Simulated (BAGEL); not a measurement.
**GeH3O (SMILES [O][GeH3]) at UHF/3-21G (density fitting with qzvpp-jkfit)**

Aim: the vertical ionisation energy of GeH3O at UHF/3-21G (density fitting with qzvpp-jkfit), from 2 runs. 

The calculation is run with BAGEL 1.2.2.

3 further runs of the same task are left out: 2 that didn't finish, 1 set aside as unsound or not needed.

### 1 The molecule

The species is GeH3O (5 atoms), meant as a doublet with charge 0. SMILES: `[O][GeH3]`. The coordinates come from a PBE0-D4/def2-TZVP relaxation.

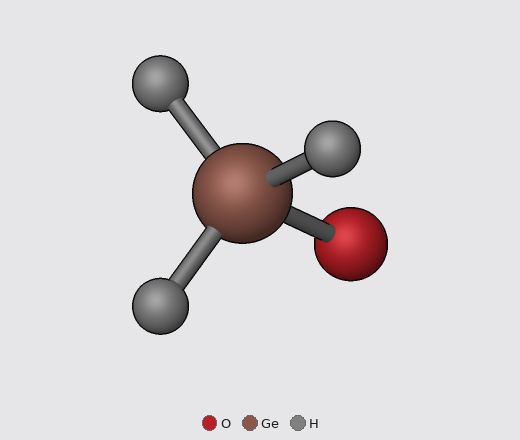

The structure, seen from a chosen angle (oxygen red, germanium brown, hydrogen grey).

### 2 A single-point energy at UHF/3-21G (density fitting with qzvpp-jkfit)

input.json reads:

```json
{ "bagel" : [

{
  "title" : "molecule",
  "basis" : "3-21g",
  "df_basis" : "qzvpp-jkfit",
  "angstrom" : true,
  "geometry" : [
    { "atom" : "O", "xyz" : [      -1.443900,       0.418600,       0.777300 ] },
    { "atom" : "Ge", "xyz" : [       0.072300,      -0.056300,      -0.056900 ] },
    { "atom" : "H", "xyz" : [      -0.162200,      -0.091200,      -1.574700 ] },
    { "atom" : "H", "xyz" : [       0.548000,      -1.418100,       0.471500 ] },
    { "atom" : "H", "xyz" : [       1.035700,       1.073400,       0.341400 ] }
  ]
},

{
  "title" : "uhf",
  "nopen" : 1
},

{
  "title" : "print",
  "file" : "orbitals.molden",
  "orbitals" : true
}

]}
```

Run with:

```sh
$ BAGEL_NUM_THREADS=1 BAGEL input.json > input.out
```

The log of the run:

```text
* using 1 threads per process

  ===============================================================
  ===============================================================

  *** Geometry ***

  { "atom" : "O", "xyz" : [     -2.728576,      0.791039,      1.468884 ] },
  { "atom" : "Ge", "xyz" : [      0.136627,     -0.106392,     -0.107525 ] },
  { "atom" : "H", "xyz" : [     -0.306514,     -0.172343,     -2.975752 ] },
  { "atom" : "H", "xyz" : [      1.035570,     -2.679821,      0.891006 ] },
  { "atom" : "H", "xyz" : [      1.957189,      2.028432,      0.645152 ] },

  Number of auxiliary basis functions:      397

  Since a DF basis is specified, we compute 2- and 3-index integrals:
    o Being stored without compression. Storage requirement is 0.004 GB

  Number of basis functions:       37
  Number of electrons      :       43

    * METHOD: MOLECULE                             0.10

  *** Open-shell HF ***

  === Nuclear Repulsion ===
   113.9098813994

      * DIIS with orbital gradients will be used.

  === UHF iteration (3-21g) ===
      0      -2141.04258546          0.08780530           0.04
      1      -2141.00814250          0.10555395           0.04
      2      -2141.10551169          0.10555213           0.04
      3      -2141.46406969          0.01238607           0.04
      4      -2141.48441283          0.00383029           0.04
      5      -2141.48684715          0.00064272           0.04
      6      -2141.48714762          0.00030139           0.04
      7      -2141.48728742          0.00020330           0.04
      8      -2141.48735346          0.00014531           0.04
      9      -2141.48733080          0.00005810           0.04
     10      -2141.48735325          0.00003038           0.04
     11      -2141.48736938          0.00000978           0.04
     12      -2141.48737065          0.00000357           0.04
     13      -2141.48737066          0.00000098           0.04
     14      -2141.48737066          0.00000043           0.04
     15      -2141.48737066          0.00000038           0.04
     16      -2141.48737066          0.00000036           0.04
     17      -2141.48737066          0.00000036           0.04
     18      -2141.48737066          0.00000035           0.04
     19      -2141.48737066          0.00000034           0.04
     20      -2141.48737066          0.00000033           0.04
     21      -2141.48737066          0.00000032           0.04
     22      -2141.48737066          0.00000027           0.04
     23      -2141.48737066          0.00000023           0.04
     24      -2141.48737067          0.00000014           0.04
     25      -2141.48737067          0.00000011           0.04
     26      -2141.48737067          0.00000009           0.04
     27      -2141.48737067          0.00000006           0.04
     28      -2141.48737067          0.00000002           0.04
     29      -2141.48737067          0.00000001           0.04
     30      -2141.48737067          0.00000001           0.04
    * SCF iteration converged.

    * S^2 (UHF) is 0.7559

    * Permanent dipole moment:
           (   -0.728966,     0.263120,     0.423717) a.u.

    * METHOD: UHF                                  1.30

    * METHOD: PRINT                                0.00

  ===============================================================
```

Run time: 1.6 s. Hardware: 1 thread of Arm Neoverse V2, shared host.

### 3 The singlet cation, same level

calc.json reads:

```json
{ "bagel" : [

{
  "title" : "molecule",
  "basis" : "3-21g",
  "df_basis" : "qzvpp-jkfit",
  "angstrom" : true,
  "geometry" : [
    { "atom" : "O", "xyz" : [   -1.443900,    0.418600,    0.777300 ] },
    { "atom" : "Ge", "xyz" : [    0.072300,   -0.056300,   -0.056900 ] },
    { "atom" : "H", "xyz" : [   -0.162200,   -0.091200,   -1.574700 ] },
    { "atom" : "H", "xyz" : [    0.548000,   -1.418100,    0.471500 ] },
    { "atom" : "H", "xyz" : [    1.035700,    1.073400,    0.341400 ] }
  ]
},
{ "title" : "hf", "charge" : 1 },
{ "title" : "print", "file" : "orbitals.molden", "orbitals" : true }

]}
```

Run with:

```sh
$ BAGEL_NUM_THREADS=1 BAGEL calc.json > calc.out
```

The log of the run:

```text
* using 1 threads per process

  ===============================================================
  ===============================================================

  *** Geometry ***

  { "atom" : "O", "xyz" : [     -2.728576,      0.791039,      1.468884 ] },
  { "atom" : "Ge", "xyz" : [      0.136627,     -0.106392,     -0.107525 ] },
  { "atom" : "H", "xyz" : [     -0.306514,     -0.172343,     -2.975752 ] },
  { "atom" : "H", "xyz" : [      1.035570,     -2.679821,      0.891006 ] },
  { "atom" : "H", "xyz" : [      1.957189,      2.028432,      0.645152 ] },

  Number of auxiliary basis functions:      397

  Since a DF basis is specified, we compute 2- and 3-index integrals:
    o Being stored without compression. Storage requirement is 0.004 GB

  Number of basis functions:       37
  Number of electrons      :       43

    * METHOD: MOLECULE                             0.09

  *** RHF ***

  === Nuclear Repulsion ===
   113.9098813994

      * DIIS with orbital gradients will be used.

  === RHF iteration (3-21g) ===
      0      -2140.55292555          0.05398156           0.02
      1      -2140.41809045          0.06466756           0.02
      2      -2140.98031517          0.00917806           0.02
      3      -2141.01114995          0.00397348           0.02
      4      -2141.01862633          0.00099397           0.02
      5      -2141.01892935          0.00014489           0.02
      6      -2141.01893727          0.00002402           0.02
      7      -2141.01893742          0.00000551           0.02
      8      -2141.01893743          0.00000412           0.02
      9      -2141.01893744          0.00000346           0.02
     10      -2141.01893747          0.00000153           0.02
     11      -2141.01893747          0.00000032           0.02
     12      -2141.01893747          0.00000024           0.02
     13      -2141.01893747          0.00000023           0.02
     14      -2141.01893747          0.00000023           0.02
     15      -2141.01893747          0.00000023           0.02
     16      -2141.01893747          0.00000021           0.02
     17      -2141.01893747          0.00000020           0.02
     18      -2141.01893747          0.00000018           0.02
     19      -2141.01893747          0.00000012           0.02
     20      -2141.01893748          0.00000004           0.02
     21      -2141.01893748          0.00000002           0.02
     22      -2141.01893748          0.00000001           0.02
    * SCF iteration converged.

    * Permanent dipole moment:
           (    0.100642,    -0.189277,    -0.157768) a.u.

    * METHOD: HF                                   0.51

    * METHOD: PRINT                                0.00

  ===============================================================
```

It took 0.76 s on 1 thread of Arm Neoverse V2, shared host.

### 4 Outcome

At UHF/3-21G (density fitting with qzvpp-jkfit):

```
                                          quantity           value
                       doublet GeH3O: total energy  -2141.48737 Eh
                      doublet GeH3O: dipole moment          2.25 D
                               doublet GeH3O: ⟨S²⟩           0.756
                      singlet cation: total energy  -2141.01894 Eh
                       singlet cation: HOMO energy       -19.34 eV
                       singlet cation: LUMO energy       -10.04 eV
                     singlet cation: HOMO–LUMO gap         9.29 eV
vertical ionisation energy (to the singlet cation)       12.747 eV
```

What this shows: The vertical ionisation energy comes to 12.75 eV (1230 kJ/mol). Only the singlet of the ionised species was computed; a triplet could lie lower.
